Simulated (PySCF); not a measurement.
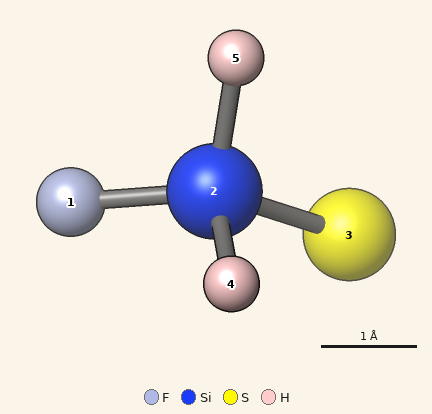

The input geometry (ball-and-stick view, seen at a tilt; atoms are numbered from 1 in the order of the input). Bond lengths as drawn: F–Si 1.60 Å, H–Si 1.48 Å and S–Si 2.10 Å.

Single-point calculation, with input and output: SiH$_{2}$SF (charge +1)

System: SiH$_{2}$SF, charge +1.
Method: CCSD(T)/STO-3G, RHF (PySCF 2.14.0).

The geometry is that of the parent species in another charge or spin state. The geometry comes from this level: PBE0-D4/def2-TZVP.

The program's output:
```
converged SCF energy = -777.693205099789
E(CCSD) = -777.8027077731909  E_corr = -0.1095026734017889
CCSD(T) correction = -0.00501622233582212
E(CCSD(T)) = -777.807723996
```

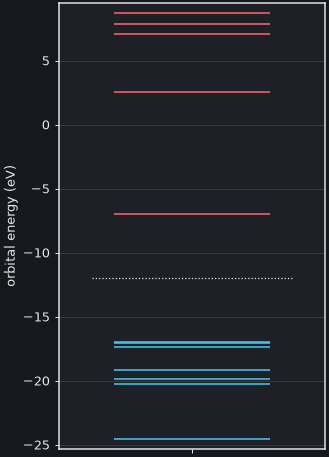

Orbital energies near the frontier (SCF reference); the dotted line parts filled from empty levels, and levels within 0.02 eV of each other stand side by side. Highest filled −16.96 eV, lowest empty −7.00 eV, 9.96 eV apart.

The run was set up as follows.

Input (input.py):
```python
from pyscf import gto, cc

mol = gto.Mole()
mol.atom = 'input.xyz'
mol.charge = 1
mol.max_memory = 1860
mol.basis = 'sto-3g'
mol.verbose = 3
mol.build()

calc0 = mol.RHF()
calc0.conv_tol = 1e-10
calc0.kernel()
if not calc0.converged:
    calc0 = calc0.newton().run(calc0.mo_coeff, calc0.mo_occ)

mycc = cc.CCSD(calc0, frozen=11)
mycc.kernel()
e_t = mycc.ccsd_t()
etot = mycc.e_tot + e_t
print('E(%s) = %.9f' % ('CCSD(T)', etot))
```

File input.xyz:
```
5

F     -0.324300    -0.023300     1.585400
Si     0.086000    -0.081000     0.044500
S     -1.148000     1.061300    -1.211000
H     -0.023500    -1.493100    -0.391000
H      1.459700     0.462600    -0.069300
```

Launched with:
```bash
OMP_NUM_THREADS=1 python input.py
```

Results in brief:

```tsv
quantity	value
outcome	converged
total energy	−777.807724 hartree
SCF energy	−777.693205 hartree
correlation energy	−0.114519 hartree
(T) correction	−0.005016 hartree
basis functions	25
T1 diagnostic	0.024
HOMO of the SCF reference	−16.96 eV
LUMO of the SCF reference	−7.00 eV
hardware	1 thread of Intel Xeon (Sapphire Rapids), 16 GiB of memory available, shared host
wall time	0.99 s
peak memory	0.12 GiB
```

Also noted for this run: dipole of an ion depends on the origin; large T1 diagnostic.
